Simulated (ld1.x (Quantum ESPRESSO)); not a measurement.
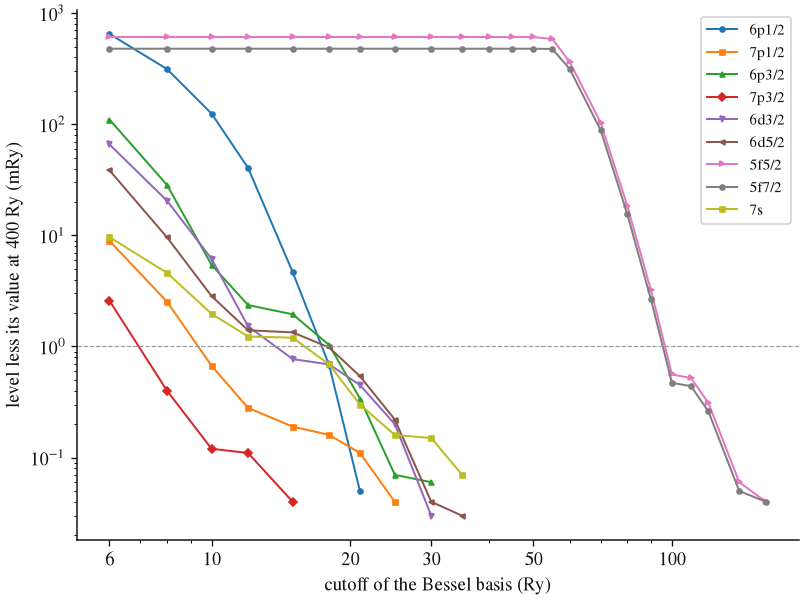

The pseudo-atom Hamiltonian at the reference potential is diagonalised in spherical Bessel functions (20 bohr box) up to the cutoff. Curves: distance of each valence level from its value at 400 Ry.

```
Element                 : einsteinium (Es)
Generator               : ld1.x (Quantum ESPRESSO) 7.5
Type                    : norm-conserving RRKJ (Kleinman–Bylander form)
Functional              : LDA (PZ)
Relativity              : fully relativistic
Frozen core             : [Xe] 4f14 5d10 6s2
Valence charge          : 19
Reference configuration : 5f11 6p6 6d0 7s1 7p1
Partial waves           : 6p (bound): rc 2.50 bohr; 6d (bound, empty): rc 2.50 bohr; 5f (bound): rc 1.50 bohr; 7s (bound): rc 2.60 bohr
Local potential         : the s channel
Core correction         : Bessel-smoothed model core inside 0.85 bohr
rho0                    : 0.001
```

Q: At which cutoff does each level come within 1 mRy for good?

A: 6p1/2: 18 Ry; 7p1/2: 10 Ry; 6p3/2: 21 Ry; 7p3/2: 8 Ry; 6d3/2: 15 Ry; 6d5/2: 18 Ry; 5f5/2: 100 Ry; 5f7/2: 100 Ry; 7s: 18 Ry.

Q: What cutoffs are needed for 10 mRy and 1 mRy in the sum of levels?

A: 100 Ry and 140 Ry, on the ladder of cutoffs that was run.

Q: Which occupied shell is the hardest?

A: 5f: its level needs 100 Ry to come within 1 mRy, against 18 Ry for 7s.

The potential isn't sound: the pseudo-atom misses its own reference levels by up to 0.43 eV.

The calculation behind this took 4.5 s (wall time) on one thread (processor not recorded).
